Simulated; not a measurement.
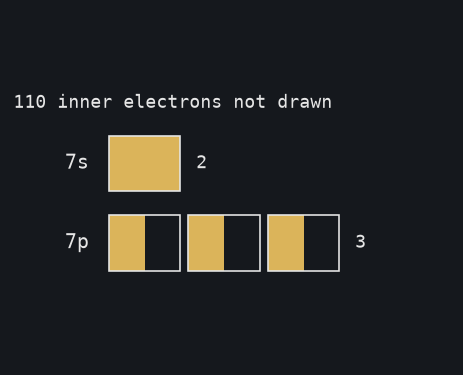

*The outer shells as the input fills them: a box for each of the 2l + 1 orbitals, shaded by the share of the shell that is filled, with the electron count at the right.*

Run report: Mc, atomic calculation

- system: a free Mc atom in the configuration [Rn] 5f14 6d10 7s2 7p3 (high spin).
- method: non-relativistic Kohn-Sham, r2SCAN, spin-polarised, spherical densities, point nucleus (the in-house radial solver)

**Input file**
```
Z 115
configuration [Rn] 5f14 6d10 7s2 7p3
relativity non-relativistic
functional r2scan,r2scan
spin polarised
nucleus point
```

Energies in input and log are in hartree, lengths in bohr.

**Output**
```
1s      1   1.0000       -5872.39121868
2s      1   1.0000       -1067.84507330
2p      1   3.0000       -1040.28789097
3s      1   1.0000        -291.27866247
3p      1   3.0000        -277.16547467
3d      1   5.0000        -250.79808831
4s      1   1.0000         -84.07180336
4p      1   3.0000         -77.04200069
4d      1   5.0000         -63.83010659
4f      1   7.0000         -45.23891011
5s      1   1.0000         -21.62014635
5p      1   3.0000         -18.46974585
5d      1   5.0000         -12.72011513
5f      1   7.0000          -5.27924977
6s      1   1.0000          -3.94823069
6p      1   3.0000          -2.84812891
6d      1   5.0000          -1.06273932
7s      1   1.0000          -0.41360117
7p      1   3.0000          -0.19847048
1s      2   1.0000       -5872.38992688
2s      2   1.0000       -1067.84508812
2p      2   3.0000       -1040.28722694
3s      2   1.0000        -291.27853254
3p      2   3.0000        -277.16500360
3d      2   5.0000        -250.79758351
4s      2   1.0000         -84.07124230
4p      2   3.0000         -77.04127584
4d      2   5.0000         -63.82934937
4f      2   7.0000         -45.23819472
5s      2   1.0000         -21.61844393
5p      2   3.0000         -18.46796169
5d      2   5.0000         -12.71812438
5f      2   7.0000          -5.27662496
6s      2   1.0000          -3.94408210
6p      2   3.0000          -2.84490600
6d      2   5.0000          -1.05549763
7s      2   1.0000          -0.33293820
7p      2   0.0000          -0.10832187
Etot -43590.03813221955
Ekin 43583.17953819982
Encl -103222.08309385208
Eh 16675.236967736953
Exc -626.3715443042524
err 4.36097815468796e-06
it 10
```

**Orbitals**

```csv
orbital,occupation,energy (eV),⟨r⟩ (bohr),outer maximum (bohr)
1s up,1,−159795.9,0.01313,0.00873
1s down,1,−159795.9,0.01313,0.00873
2s down,1,−29057.5,0.05451,0.0469
2s up,1,−29057.5,0.05451,0.0469
2p up,3,−28307.7,0.04586,0.0362
2p down,3,−28307.7,0.04586,0.0362
3s up,1,−7926.1,0.1335,0.125
3s down,1,−7926.1,0.1335,0.125
3p up,3,−7542.1,0.1259,0.117
3p down,3,−7542.0,0.1259,0.117
3d up,5,−6824.6,0.1082,0.0902
3d down,5,−6824.5,0.1082,0.0902
4s up,1,−2287.7,0.2739,0.265
4s down,1,−2287.7,0.2739,0.265
4p up,3,−2096.4,0.2706,0.260
4p down,3,−2096.4,0.2706,0.260
4d up,5,−1736.9,0.2615,0.246
4d down,5,−1736.9,0.2615,0.246
4f up,7,−1231.0,0.2398,0.201
4f down,7,−1231.0,0.2398,0.201
5s up,1,−588.314,0.5315,0.516
5s down,1,−588.268,0.5315,0.516
5p up,3,−502.587,0.5426,0.522
5p down,3,−502.539,0.5426,0.522
5d up,5,−346.132,0.5682,0.536
5d down,5,−346.078,0.5682,0.536
5f up,7,−143.656,0.6309,0.561
5f down,7,−143.584,0.6308,0.561
6s up,1,−107.437,1.089,1.02
6s down,1,−107.324,1.090,1.02
6p up,3,−77.502,1.167,1.08
6p down,3,−77.414,1.167,1.08
6d up,5,−28.919,1.426,1.24
6d down,5,−28.722,1.413,1.24
7s up,1,−11.255,2.766,2.41
7s down,1,−9.060,2.716,2.36
7p up,3,−5.401,3.323,2.82
7p down,0,−2.948,3.241,2.79
```

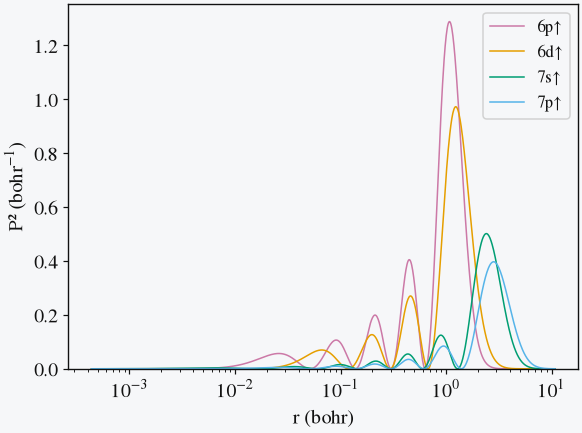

*The radial probability densities P² of 7s up, 6p up, 7p up and 6d up.*

6p up: outer maximum at 1.08 bohr, ⟨r⟩ = 1.17 bohr, 4 nodes, eigenvalue −77.5 eV; 6d up: outer maximum at 1.24 bohr, ⟨r⟩ = 1.43 bohr, 3 nodes, eigenvalue −28.9 eV; 7s up: outer maximum at 2.41 bohr, ⟨r⟩ = 2.77 bohr, 6 nodes, eigenvalue −11.3 eV; 7p up: outer maximum at 2.82 bohr, ⟨r⟩ = 3.32 bohr, 5 nodes, eigenvalue −5.40 eV.

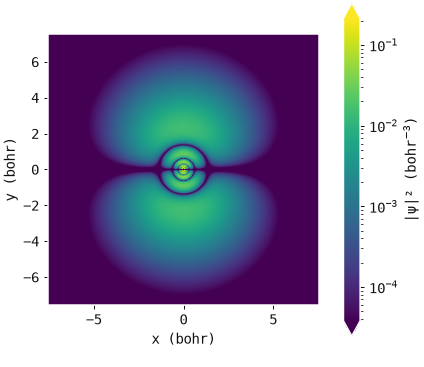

*The 7p(y) orbital of down spin. In the xy plane through the nucleus, the colour gives |ψ|² on a logarithmic scale. The radial function comes from the spherical calculation and is multiplied by a real spherical harmonic; the overall sign is chosen so that the largest lobe of P(r) is positive.*

It has the nodal plane xz and 5 radial nodes, at r = 0.0514, 0.138, 0.299, 0.616 and 1.39 bohr; only the outer 2 can be made out at this scale. The outermost maximum of P² lies at 2.79 bohr, ⟨r⟩ = 3.24 bohr, 90 % of the charge lies within 4.74 bohr, and the eigenvalue is −2.95 eV (the orbital is empty).

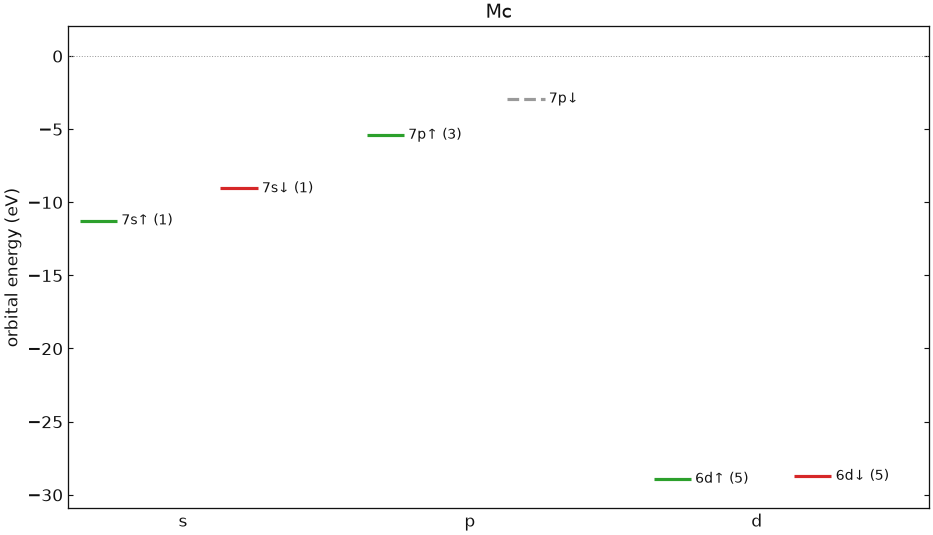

*The outer levels are drawn by angular momentum (occupations in brackets, up spins at the left of each column and down spins at the right, empty levels dashed).*

The highest occupied level is 7p up at −5.40 eV. From the top down the occupied levels run 7p up (−5.40 eV), 7s down (−9.06 eV), 7s up (−11.3 eV), 6d down (−28.7 eV), 6d up (−28.9 eV). The lowest empty level drawn is 7p down at −2.95 eV. The largest exchange splitting (down less up) among the shells drawn in both spins is that of 7p, 2.45 eV.

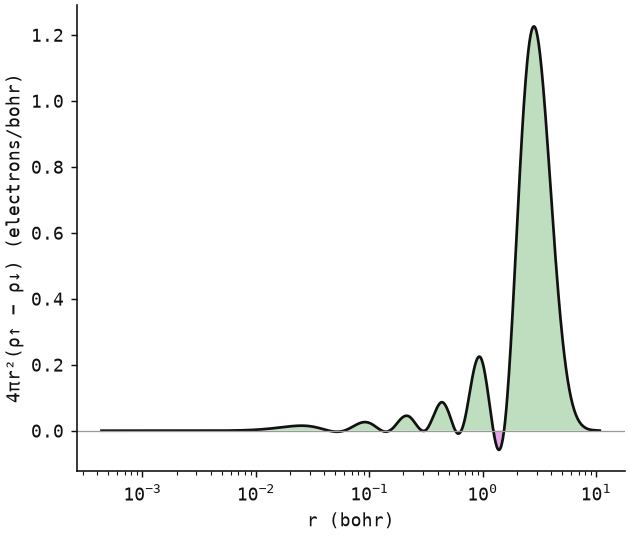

*The radial spin density.*

The curve integrates to 3 unpaired electrons, held by 7p (+3). Its largest value, 1.23 electrons/bohr, lies near r = 2.8 bohr. Regions of the opposite sign hold 0.012 electrons in all, from the polarisation of filled shells. At the nucleus the spin density is −2.60 bohr⁻³.

**Summary**

- outcome: converged
- total energy: −43590.0381 hartree
- kinetic energy: 43583.1795 hartree
- electron–nucleus energy: −103222.0831 hartree
- Hartree energy: 16675.2370 hartree
- exchange–correlation energy: −626.371544 hartree
- radius at density 0.001 e/bohr³: 5.09 bohr
- SCF iterations: 10
- hardware: 1 CPU thread, shared host

**Remarks**

Relativity is left out, which matters for an atom this heavy.

The run behind this took 0.31 s of wall time on one thread (processor not recorded).
